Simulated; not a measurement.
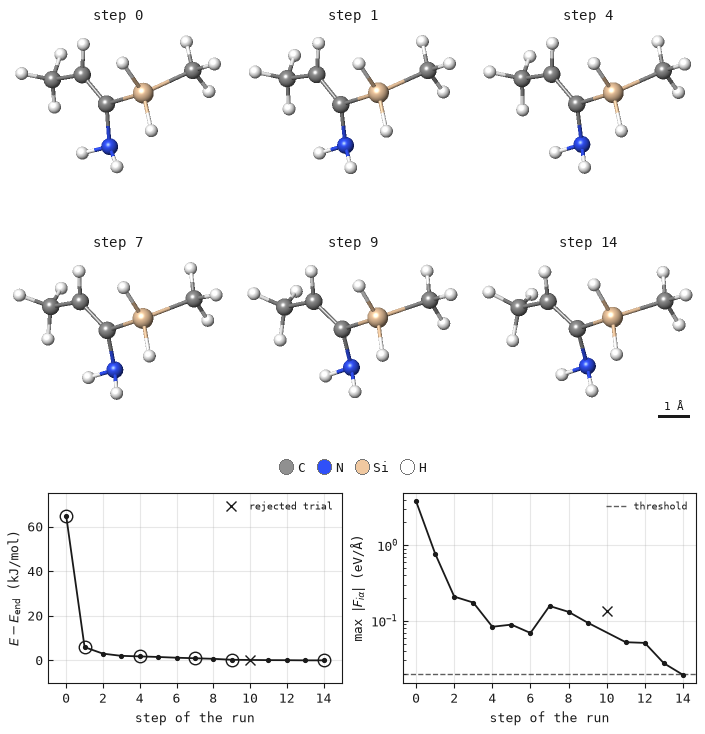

Frames of a relaxation of C4H11NSi, marked on the history of the run. The picture is a ball-and-stick view, seen at a tilt.

The run prepares the start of a later molecular dynamics calculation, from a guessed geometry.

Level of theory: RKS PBE-D4/STO-3G. (no spin polarisation; force threshold 0.02 eV/Å; at most 40 steps)

> What happens along the run?

The atom that moves furthest after the best rigid fit is an H atom (0.56 Å). Largest moves by element: H 0.56 Å, N 0.40 Å, C 0.17 Å, Si 0.11 Å. Near-neighbour distances that change, for instance: C–H 1.020 → 1.110 Å, H–Si 1.527 → 1.456 Å, H–N 0.998 → 1.062 Å, C–C 1.317 → 1.363 Å. Bond angles that change, for instance: H–N–H 113.8° → 105.7°, C–C–H 105.3° → 111.9°, H–C–H 112.6° → 107.8°. Among other motions, groups turn about C–C by about 30°. After 13 accepted moves (14 points after the start) the energy has fallen by 64.9 kJ/mol. The largest force component goes from 3.8 to 0.019 eV/Å. The line search rejected the trial step at point 10 of the run, counted from 0. From step 0 to 1: an H atom moves most (0.13 Å), energy −58.9 kJ/mol. From step 1 to 4: N and H atoms move most (0.06 Å), energy −4.15 kJ/mol. From step 4 to 7: an H atom moves most (0.22 Å), energy −0.84 kJ/mol. From step 7 to 9: an H atom moves most (0.15 Å), energy −0.68 kJ/mol. From step 9 to 14: an H atom moves most (0.11 Å), energy −0.26 kJ/mol.

Limits of the set-up: STO-3G is a minimal basis, so the numbers are rough.

Time and hardware: the PBE-D4/STO-3G relaxation behind this (17 atoms in its input) took 48 s on one thread of Arm Neoverse V1. Command: `dft run input.yaml --threads 1 --pin off --max-ram 2048MiB --backend cpu --events-out ev --progress --plain --runs-dir out`. The host was shared, and the program was a development build.
